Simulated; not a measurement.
# The band structure of 1T-HfS₂ monolayer

1T-HfS₂ monolayer, a = 3.618 Å in the plane. The plot shows bands taken from a PBE calculation by the program (a plane-wave cutoff of 420 eV and 18 × 18 × 1 k-points). Zero is the top of the valence band.

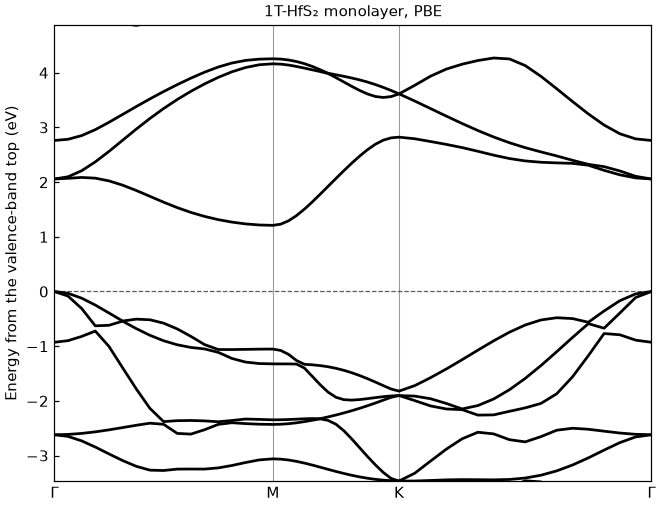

On the lines shown, the highest filled state is at Γ, the lowest empty one at M. That makes an indirect gap of 1.21 eV. Vertical transitions start at 2.06 eV, at Γ. Gaps from PBE tend to fall short of measured ones, often by a third or more. Spin–orbit coupling is left out.

| point | highest filled (eV) | lowest empty (eV) | difference (eV) |
| --- | --- | --- | --- |
| Γ | 0.00 | 2.06 | 2.06 |
| M | −1.05 | 1.21 | 2.26 |
| K | −1.82 | 2.82 | 4.64 |

Measured cost: 12 s on 2 threads of Intel Xeon Platinum 8488C (Sapphire Rapids), shared host (SCF, bands and DOS, PBE-D3(BJ), HfS2, 3 atoms, k-mesh 18×18×1, cutoff 420 eV).
